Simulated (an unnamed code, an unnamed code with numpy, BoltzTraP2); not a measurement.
## What limits the mobility in Ba2TeS (invented, alpha-NaFeO2 type)

Aim: how strongly do carriers in Ba2TeS (invented, alpha-NaFeO2 type) couple to the lattice, and what mobility can be expected? The cell was relaxed beforehand at this level; its volume lies 8.2 % under that of the starting entry.

Method: DFT LDA, scalar-relativistic, plane waves, PAW, in the unnamed code.

## 1. The starting structure

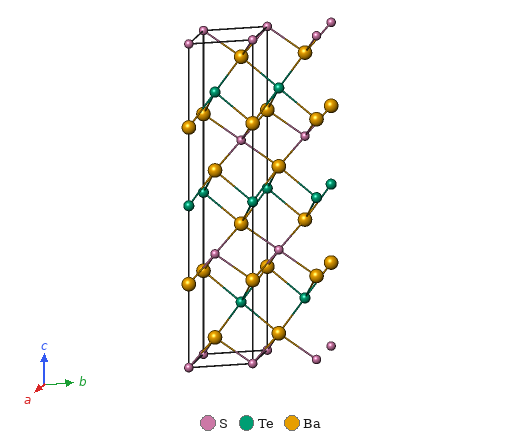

The starting structure, seen slightly off an axis (sulfur pink, tellurium teal, barium orange). 1×2×1 cells are drawn. This picture shows the conventional cell, with its axes. Bonds to atoms that aren't drawn are left out. Some periodic images of atoms are drawn too.

## 2. Tighter thresholds

The runs that follow take small differences, which need a base closer to rest than an ordinary relaxation gives.

Input file input.yaml:

```yaml
crystal:
  lattice:
    - [2.3125812131, 1.3351693859, 7.6249972134]
    - [-2.3125812131, 1.3351693859, 7.6249972134]
    - [0.0, -2.6703387718, 7.6249972134]
  atoms:
    - { symbol: S, position: [1.0, 0.0, 0.0] }
    - { symbol: Te, position: [0.5, 0.5, 0.5] }
    - { symbol: Ba, position: [0.2578414583, 0.2578414583, 0.2578414583] }
    - { symbol: Ba, position: [0.7421585417, 0.7421585417, 0.7421585417] }
kpoints:
  mp_grid: { grid: [9, 9, 9] }
hamiltonian:
  xc: lda
scf:
  occupations: { method: fixed }
output:
  forces: true
  stress: true
  eigenvalues: true
relax:
  adjacent_minimum: "off"
  f_tol: 0.001
  max_steps: 60
  cell: { stress_tol: 0.01 }
```

The run is started by

```sh
$ dft run input.yaml --threads 2 --pin off --max-ram 5120MiB --backend cpu --events-out ev --progress --plain --runs-dir out
```

Numbers of over 12 decimals in the logs are rounded to 6 here.

The log of the run:

```text
[...]
cell:  # Å, volume = 141.2385 Å³
    - [2.312852, 1.335326, 7.621966]
    - [-2.312852, 1.335326, 7.621966]
    - [0, -2.670651, 7.621966]
  atoms:
    - { symbol: S, position: [1.0, -5.551115123125783e-17, 0.0] }
    - { symbol: Te, position: [0.5, 0.5, 0.5] }
    - { symbol: Ba, position: [0.257834, 0.257834, 0.257834] }
    - { symbol: Ba, position: [0.742166, 0.742166, 0.742166] }
[key lines of the parts left out:]
SCF converged after 6 iterations
Free energy (F): -19263.757292 eV
Fermi energy:    6.828723 eV
P = ⅓ Tr σ = 0.0008 GPa (0.008 kbar)
```

The job ended after 47 s (2 threads of Arm Neoverse V1, shared host; peak memory 0.57 GiB; 93 s of CPU time).

Little changed from the start: no atom moved by 0.005 Å and no cell edge by 0.1 %.

Numbers from this step:

```
free energy                         : -19263.7573 eV
pressure                            : 7.89e-4 GPa
energy per atom                     : -4815.9393 eV
volume per atom                     : 35.31 Å³
VBM k                               : 0, 0, 0
CBM k                               : 0.1111, -0.4444, -0.4444
gap on the ground-state mesh        : 1.352 eV
direct gap on the ground-state mesh : 1.670 eV
```

## 3. Curvature at the band edges

Central differences along 13 directions give the curvature at each extremum. Two step lengths are used, which the caption names.

Input file input.yaml:

```yaml
crystal:
  lattice:
    - [2.3128516289, 1.3353255105, 7.6219660918]
    - [-2.3128516289, 1.3353255105, 7.6219660918]
    - [0.0, -2.670651021, 7.6219660918]
  atoms:
    - { symbol: S, position: [1.0, 0.0, 0.0] }
    - { symbol: Te, position: [0.5, 0.5, 0.5] }
    - { symbol: Ba, position: [0.2578335568, 0.2578335568, 0.2578335568] }
    - { symbol: Ba, position: [0.7421664432, 0.7421664432, 0.7421664432] }
kpoints:
  mp_grid: { grid: [9, 9, 9] }
hamiltonian:
  xc: lda
scf:
  occupations: { method: gaussian, width: 0.01 }
  n_extra_bands: 10
output:
  eigenvalues: true
  eigenstates:
    kpoints:
      - [0.0, -0.5, -0.5]
      - [0.002944814, -0.502944814, -0.5]
      - [0.001700189, -0.498299811, -0.503400378]
      - [0.009704589, -0.490295411, -0.490295411]
      - [0.003284513, -0.500880083, -0.502404431]
      - [0.000880083, -0.503284513, -0.497595569]
      - [0.008944478, -0.495220118, -0.49313782]
      - [-0.004779882, -0.508944478, -0.50686218]
      [... 151 more points cut here ...]
checkpoint:
  read: start.run
  write: ck
  compress: false
  write_wavefunctions: false
  write_every: 100000
```

The log of the run:

```text
[...]
Crystal: 4 atoms, lattice volume = 141.239 Å³
Basis set: ecut = 420 eV, 2779 PW (Γ), FFT grids on a1−a3, a2−a3, a3
Bands: 31, of which v1, the nominal top of the filled ones, is band 21 counted from 1 (20 counted from 0)
Symmetry: 12 space group operations
[...]
k-points: 85 of 729
[...]
--- Band table (eV; the first three rows and the last of 85) ---
  k-point 0: bands = [... 17 lower, 5.1540, 6.5054, 6.8287, 6.8287, 9.6753, 9.8314, 9.8314, 9.9394, ... 6 higher]
  k-point 1: bands = [... 17 lower, 5.2065, 6.2694, 6.4916, 6.7330, 9.6728, 9.9132, 10.0920, 10.2502, ... 6 higher]
  k-point 2: bands = [... 17 lower, 5.2689, 5.8575, 6.1709, 6.5380, 9.3916, 10.3121, 10.6370, 10.7590, ... 6 higher]
  k-point 84: bands = [... 17 lower, 5.2906, 5.7846, 6.3883, 6.4995, 9.4789, 10.0403, 10.4154, 10.7412, ... 6 higher]
[key lines of the parts left out:]
SCF converged after 3 iterations
Free energy (F): -19263.757292 eV
Fermi energy:    7.504584 eV
```

Run time: 26 s. Hardware: 2 threads; peak memory 0.6 GiB.

This step gave:

```yaml
gap: 1.319 eV
least_direct_gap_at_the_extrema: 1.639 eV
```

Principal masses from central differences at 0.008 and 0.03 1/Å; none where several bands meet, where no mass tensor could be fitted or where the gap at the point is too small for a parabola; further search points (duplicates, points on the flank of a listed extremum, points without a mass tensor) are left out. Band extrema:

| band | point | k1 | k2 | k3 | valleys in the zone | degeneracy | E - E_VBM (eV) | direct gap there (eV) | m1 (m_e) | m2 (m_e) | m3 (m_e) | DOS mass of one valley (m_e) | conductivity mass (m_e) | non-parabolicity (1/eV) |
| --- | --- | --- | --- | --- | --- | --- | --- | --- | --- | --- | --- | --- | --- | --- |
| conduction | F | 0 | -0.5 | -0.5 | 3 | 1 | 1.319 | 1.639 | 0.261 | 0.293 | 1.33 | 0.467 | 0.375 | - |
| valence | Γ | 0 | 0 | 0 | 1 | 2 | 0 | 2.847 | - | - | - | - | - | - |

The refined gap is 1.319 eV, 32 meV under the value on the ground-state mesh, which misses an extremum. Spin–orbit coupling is left out, and with these heavy atoms it can move the edges and change the masses.

## 4. Deformation potentials

Levels of different cells share no zero. Differences between bands need none; single edges are taken against a deep semicore band.

This step: DFT LDA, scalar-relativistic, plane waves, PAW (unnamed code with numpy post-processing).

Numbers from this step:

* modulus for uniform scaling (Voigt): 42 GPa
* conduction volume potential: 1.762 eV, from the deepest semicore band
* valence volume potential: -0.581 eV, from the deepest semicore band
* longitudinal constants: 70.2, 70.2, 61.1 GPa, along x, y and z of the run's Cartesian frame, ions relaxed
* effective acoustic potentials: 1.68, 1.71 eV, electrons and holes, as the scattering model takes them: the volume part, with a shear part where a uniaxial potential or b and d were obtained; below cubic symmetry the r.m.s. over the strain directions that were run, each counted once
* bulk modulus: 42 GPa
* volume deformation potential of the gap: 2.343 eV, dE_gap/dlnV
* pressure coefficient of the gap: -55.5 meV/GPa

Central differences at +-0.005; hydro per unit volume strain; mean over a degenerate set; potential at the nuclei: smooth potential under a Gaussian of 0.2 Å, mean over atoms; neither reference gives absolute potentials. Deformation, by row:

| strain | band | point | kx (Å⁻¹) | ky (Å⁻¹) | kz (Å⁻¹) | dE/d(strain), from the electrostatic potential at the nuclei (eV) | the same from the deepest semicore band (eV) | lowest branch less the mean (eV) | highest branch less the mean (eV) |
| --- | --- | --- | --- | --- | --- | --- | --- | --- | --- |
| hydro | conduction | F | 0.679 | 0.392 | -0.275 | - | 1.762 | - | - |
| hydro | valence | Γ | 0 | 0 | 0 | - | -0.581 | 0 | 0 |
| xx | conduction | F | 0.679 | 0.392 | -0.275 | - | 2.248 | - | - |
| xx | conduction | F | 0 | -0.784 | -0.275 | - | 1.874 | - | - |
| xx | valence | Γ | 0 | 0 | 0 | - | -1.289 | -1.88 | 1.88 |
| zz | conduction | F | 0.679 | 0.392 | -0.275 | - | 1.039 | - | - |
| zz | valence | Γ | 0 | 0 | 0 | - | 0.825 | 0 | 0 |

One per cent more volume, by uniform scaling, moves the gap of 1.32 eV by +23 meV.

## 5. Linear response at Γ

The response to fields and displacements at Γ gives ε∞, the Born charges and the optical modes.

This step: DFT LDA, scalar-relativistic, plane waves, PAW (unnamed code).

input.yaml, the sections that differ from step 3:

```yaml
scf:
  occupations: { method: fixed }
output:
  eigenvalues: true
phonons:
  method: dfpt
  dielectric: true
  rigid_motions: translations
# crystal, kpoints, hamiltonian: as in step 3
# checkpoint: removed
```

The log of the run:

```text
[...]
Crystal: 4 atoms, lattice volume = 141.239 Å³
Basis set: ecut = 420 eV, 2779 PW (Γ), exchange–correlation on 108×108×108 points (8 copies of the dense FFT grid, shifted against one another)
Bands: 26, of which v1, the nominal top of the filled ones, is band 21 counted from 1 (20 counted from 0)
[... 1 set-up line as in the run before ...]
k-points: 205 of 729 (irreducible under 2 space group operations, time reversal used)
[...]
optical modes at Γ + LO–TO along q̂ = [1.0000, 0.0000, 0.0000]:
      ω (cm⁻¹)  modes    IR ((D/Å)²/amu)
[...]
optical modes at Γ + LO–TO along q̂ = [0.0000, 1.0000, 0.0000]:
      ω (cm⁻¹)  modes    IR ((D/Å)²/amu)
[...]
optical modes at Γ + LO–TO along q̂ = [0.0000, 0.0000, 1.0000]:
      ω (cm⁻¹)  modes    IR ((D/Å)²/amu)
[...]
126.14      1             0.0000
        132.54      1             0.8686
        151.96      2            13.6487
        219.66      1             8.2967
[key lines of the parts left out:]
SCF converged after 8 iterations
Free energy (F): -19263.757294 eV
Fermi energy:    6.828725 eV
```

Wall time 13 min (2 threads); peak memory 3.7 GiB.

This step gave:

* CBM k: 0.4444, 0.4444, -0.1111
* point group: -3m

ε∞:

```
6.02 0.00 0.00
0.00 6.02 0.00
0.00 0.00 5.88
```

ε₀ (ions relaxed, fixed cell):

```
14.22  0.00  0.00
 0.00 14.22  0.00
 0.00  0.00 13.63
```

Born charge (rows field, columns displacement) (e), principal values of the symmetric part by kind of site:

| atom | atoms with these values | low | middle | high | mean |
| --- | --- | --- | --- | --- | --- |
| S1 | 1 | -2.82 | -2.79 | -2.79 | -2.80 |
| Te2 | 1 | -2.48 | -2.48 | -2.48 | -2.48 |
| Ba3 | 2 | 2.63 | 2.63 | 2.65 | 2.64 |

In full for S1:

```
-2.79  0.00  0.00
 0.00 -2.79  0.00
 0.00  0.00 -2.82
```

Transverse modes. Lines of the infrared spectrum (strongest = 100):

| position (cm⁻¹) | label | IR intensity ((D/A)^2/amu), degenerate modes summed, relative |
| --- | --- | --- |
| 75 | Eg | 0.0 |
| 95 | Eu | 33 |
| 110 | A2u | 31 |
| 126 | A1g | 0.0 |
| 152 | Eu | 100 |
| 174 | A2u | 36 |

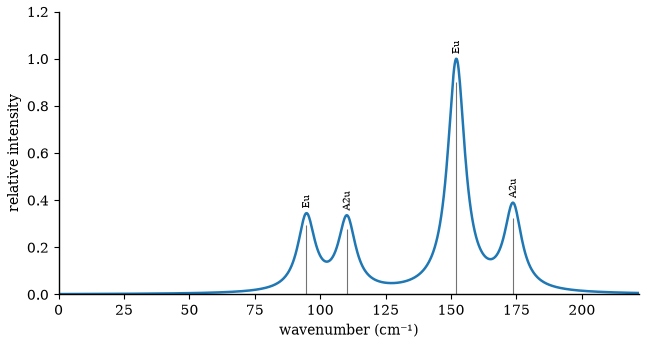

The infrared spectrum, broadened with Lorentzians of width 8 cm⁻¹; bars mark the lines.

No LO-TO term; unit eigenvectors of the mass-weighted matrix. Modes at Γ, with each element's share of the kinetic energy:

| mode | frequency (cm⁻¹) | symmetry | S % | Te % | Ba % |
| --- | --- | --- | --- | --- | --- |
| 1 | 0.0 | - | 7 | 29 | 63 |
| 2 | 0.0 | - | 7 | 29 | 63 |
| 3 | 0.0 | - | 7 | 29 | 63 |
| 4 | 75.3 | Eg | 0 | 0 | 100 |
| 5 | 75.3 | Eg | 0 | 0 | 100 |
| 6 | 94.7 | Eu | 1 | 70 | 29 |
| 7 | 94.7 | Eu | 1 | 70 | 29 |
| 8 | 110.2 | A2u | 2 | 64 | 35 |
| 9 | 126.1 | A1g | 0 | 0 | 100 |
| 10 | 152.0 | Eu | 92 | 1 | 8 |
| 11 | 152.0 | Eu | 92 | 1 | 8 |
| 12 | 173.7 | A2u | 91 | 7 | 2 |

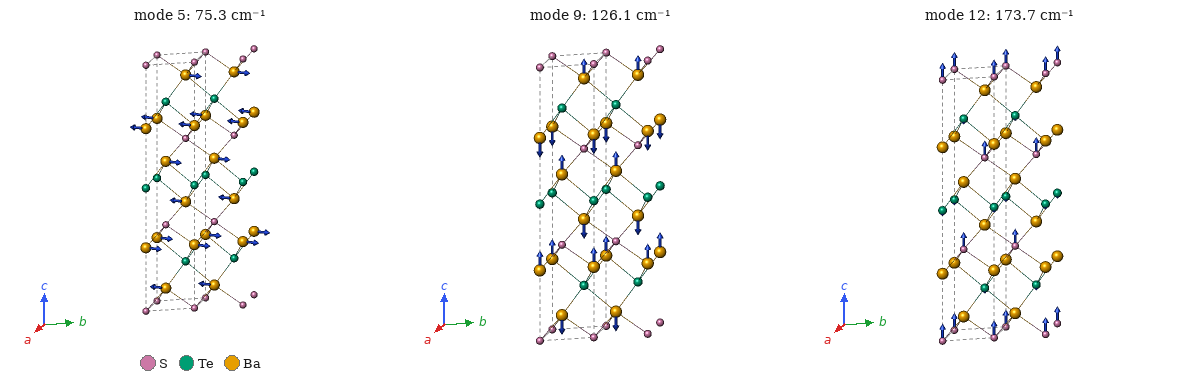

Displacement patterns of modes 5, 9 and 12 at Γ; arrows are exaggerated. Bonds to atoms that aren't drawn are left out. 1×2×1 conventional cells are drawn. Some periodic images of atoms are drawn too.

The ions raise the dielectric constant from 5.97 to 14.0, as means over the axes. At Γ itself the modes leave out the LO-TO term; with it the longitudinal polar modes lie above their transverse partners.

## 6. Polaron and mobility models

The masses and dielectric data now enter closed formulas: Feynman's polaron for polar coupling, and, with the potentials and the stiffness, relaxation times for acoustic, polar and impurity scattering.

This step: DFT LDA, scalar-relativistic, plane waves, PAW (unnamed code with numpy post-processing).

This step gave:

```yaml
electron_hydrogenic_level: 25.9 meV, effective-mass donor or acceptor, conductivity mass and static constant
electron_bohr_radius: 19.8 Å
hole_hydrogenic_level: 48.2 meV, effective-mass donor or acceptor, conductivity mass and static constant
hole_bohr_radius: 10.7 Å
froehlich_estimate_of_the_gap_shift: -86.8 meV, zero-point, weak-coupling estimate
wannier_exciton_binding: 92.9, 16.9 meV, with eps_inf and with eps_static
```

Parabolic valleys; elastic rates added, polar scattering with in-scattering (Rode's ladder). Electrons at 300 K, model:

| n = N_ionised (cm^-3) | mobility (cm²/Vs) | \|S\| (uV/K) | conductivity (S/cm) | power factor (uW/cm K²) |
| --- | --- | --- | --- | --- |
| 1.00e15 | 70.8 | 1077 | 0.0113 | 0.0131 |
| 1.00e16 | 70.5 | 879 | 0.113 | 0.0873 |
| 1.00e17 | 69.1 | 683 | 1.11 | 0.516 |
| 1.00e18 | 64.2 | 491 | 10.3 | 2.49 |
| 1.00e19 | 58 | 304 | 93 | 8.57 |
| 1.00e20 | 60 | 133 | 962 | 16.9 |

Parabolic valleys; elastic rates added, polar scattering with in-scattering (Rode's ladder). Holes at 300 K, model:

| n = N_ionised (cm^-3) | mobility (cm²/Vs) | \|S\| (uV/K) | conductivity (S/cm) | power factor (uW/cm K²) |
| --- | --- | --- | --- | --- |
| 1.00e15 | 29.8 | 1105 | 0.00478 | 0.00584 |
| 1.00e16 | 29.8 | 907 | 0.0477 | 0.0392 |
| 1.00e17 | 29.3 | 710 | 0.47 | 0.237 |
| 1.00e18 | 27.7 | 518 | 4.43 | 1.19 |
| 1.00e19 | 24.9 | 330 | 39.8 | 4.34 |
| 1.00e20 | 24.8 | 155 | 398 | 9.54 |

Isotropic Froehlich model, one effective LO mode; binding, v, w, mass and radius near 0 K, while the mobility takes v and w at 300 K. Polarons, by row:

| carrier | Froehlich alpha | alpha hw (meV) | Feynman binding energy (meV) | v | w | model mass v²/w² (band masses) | radius (Å) | Hellwarth mobility at 300 K (cm²/Vs) |
| --- | --- | --- | --- | --- | --- | --- | --- | --- |
| electron | 1.54 | 38.1 | 39.1 | 3.13 | 2.74 | 1.3 | 36.7 | 50 |
| hole | 1.96 | 48.7 | 50.3 | 3.19 | 2.68 | 1.42 | 25.2 | 19.4 |

300 K, model. Mobility against carriers; values in cm²/Vs:

| carriers (cm^-3) | electron, mobility | hole, mobility |
| --- | --- | --- |
| 1.0e15 | 70.8 | 29.8 |
| 1.0e16 | 70.5 | 29.8 |
| 1.0e17 | 69.1 | 29.3 |
| 1.0e18 | 64.2 | 27.7 |
| 1.0e19 | 58 | 24.9 |
| 1.0e20 | 60 | 24.8 |

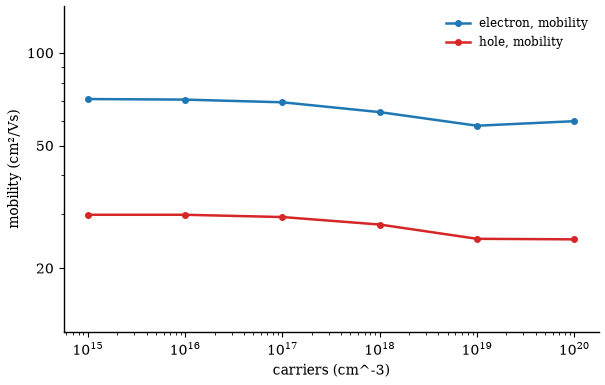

Mobility against carriers.

Models at n = N_ionised = 1e16 cm^-3; no intervalley or optical deformation scattering. Table of electron mobility by temperature; values in cm²/Vs:

| temperature (K) | Hellwarth polaron | acoustic | polar optical | impurity | total |
| --- | --- | --- | --- | --- | --- |
| 100 | 208 | 63100 | 696 | 20100 | 622 |
| 150 | 101 | 34400 | 221 | 32500 | 213 |
| 200 | 71.4 | 22300 | 123 | 46000 | 121 |
| 300 | 50 | 12200 | 71.3 | 75900 | 70.5 |
| 400 | 41.2 | 7900 | 55.1 | 1.1e5 | 54.6 |
| 500 | 36.1 | 5650 | 47.2 | 1.4e5 | 46.7 |
| 700 | 30.3 | 3410 | 38.9 | 2.2e5 | 38.2 |

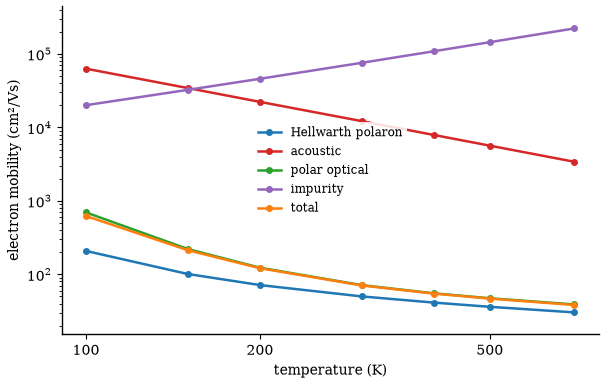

Electron mobility, plotted against temperature.

Models at n = N_ionised = 1e16 cm^-3; no intervalley or optical deformation scattering. Table of hole mobility by temperature; values in cm²/Vs:

| temperature (K) | Hellwarth polaron | acoustic | polar optical | impurity | total |
| --- | --- | --- | --- | --- | --- |
| 100 | 78.9 | 15800 | 295 | 12800 | 269 |
| 150 | 38.6 | 8580 | 93.6 | 20800 | 90.5 |
| 200 | 27.4 | 5570 | 52.3 | 29600 | 51.3 |
| 300 | 19.4 | 3030 | 30.2 | 49300 | 29.8 |
| 400 | 16.1 | 1970 | 23.3 | 71000 | 23 |
| 500 | 14.3 | 1410 | 20 | 94600 | 19.6 |
| 700 | 12.1 | 851 | 16.5 | 1.5e5 | 16 |

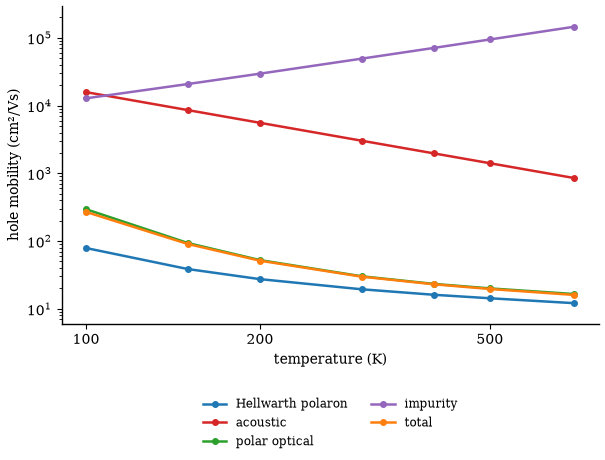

Hole mobility, plotted against temperature.

Formulas: α = (e²/4πε₀ħ)(1/ε∞ − 1/ε₀)√(m/2ħω) with the density-of-states mass of one valley; Feynman's variational v and w at temperature (Ōsaka), with Hellwarth's mobility on the conductivity mass; acoustic rate ∝ D² kT g(E)/C; Brooks–Herring impurities; elastic rates added at each energy, and the polar term solved with its in-scattering on Rode's ladder of energies E ± ħω; hydrogenic level 13.6 eV · m/ε₀² on the conductivity mass. The relaxation-time rows were computed again from the same inputs, since a first pass had left out the in-scattering and read low.

The models took:

| Quantity | Value |
| --- | --- |
| masses from | DFT LDA, scalar-relativistic, plane waves, PAW  |
| coupling from | DFT LDA, scalar-relativistic, plane waves, PAW  |
| ε∞ | 5.974  |
| ε static | 14.02  |
| LO energy | 24.8 meV, effective (Hellwarth-Biaggio B) |
| longitudinal modulus | 67.2 GPa |
| potential reference | deepest semicore band  |
| electron DOS mass | 0.467 m_e, one valley and band |
| electron conductivity mass | 0.375 m_e |
| electron valleys or bands | 3  |
| electron deformation potential | 1.68 eV (0.5 at least) |
| hole DOS mass | 0.762 m_e, one valley and band |
| hole conductivity mass | 0.696 m_e |
| hole valleys or bands | 2  |
| hole deformation potential | 1.71 eV (0.5 at least) |

## 7. Results

| Item | Value |
| --- | --- |
| electron polaron | α = 1.54, binding 39.1 meV, Hellwarth mobility (polar modes) 50 cm²/Vs at 300 K |
| hole polaron | α = 1.96, binding 50.3 meV, Hellwarth mobility (polar modes) 19.4 cm²/Vs at 300 K |
| electron mobility, model, 300 K, 1e17 cm⁻³ | 69.1 cm²/Vs |
| hole mobility, model, 300 K, 1e17 cm⁻³ | 29.3 cm²/Vs |
| electron hydrogenic level | 25.9 meV, effective-mass donor or acceptor, conductivity mass and static constant |
| electron bohr radius | 19.8 Å |
| hole hydrogenic level | 48.2 meV, effective-mass donor or acceptor, conductivity mass and static constant |
| hole bohr radius | 10.7 Å |
| Fröhlich estimate of the gap shift | -86.8 meV, zero-point, weak-coupling estimate |
| Wannier exciton binding | 92.9, 16.9 meV, with eps_inf and with eps_static |

**Reading.** The relaxation-time mobilities include in-scattering, computed again from the inputs after a first pass without it. Both carriers couple with intermediate strength, and form large polarons of raised mass. The continuum model cannot tell whether a carrier traps itself on a few atoms, as holes do in many halides and oxides. Two models stand side by side: the polaron model dresses the carrier and counts polar modes alone, while the relaxation-time model keeps the bare mass and adds acoustic and impurity scattering, so their mobilities need not agree. Hellwarth's formula also reads low where kT is well under the phonon energy, by about 3kT/2ħω. For electrons at 300 K and 1e16 cm⁻³ the polar optical scattering limits the model's mobility. For holes at 300 K and 1e16 cm⁻³ the polar optical scattering limits the model's mobility. The masses differ strongly by direction, which one averaged mobility hides. These are closed-form models on parabolic, isotropic bands, good for trends. They leave out intervalley, optical deformation and piezoelectric scattering, so where polar coupling is weak the mobilities can be several times too high, for holes up to ten times. Semilocal functionals usually give gaps that are too small, and light masses that are too light along with them. Spin–orbit coupling is left out, which can shift and split bands of the heavier elements. The structure was built on a prototype and is not known to exist; its stability against other structures was not tested.

[Launcher and loader lines and one remark on files are left out of these logs.]

[Logs are printed without paths, hosts, clocks, repeated set-up lines and the standing remarks that a program may print on its own settings, such as how far it seeks lower states.]

[Hosts, paths, dates, database ids (printed as entryN), source tags and the programs' standing remarks are cut or masked in the printed files.]
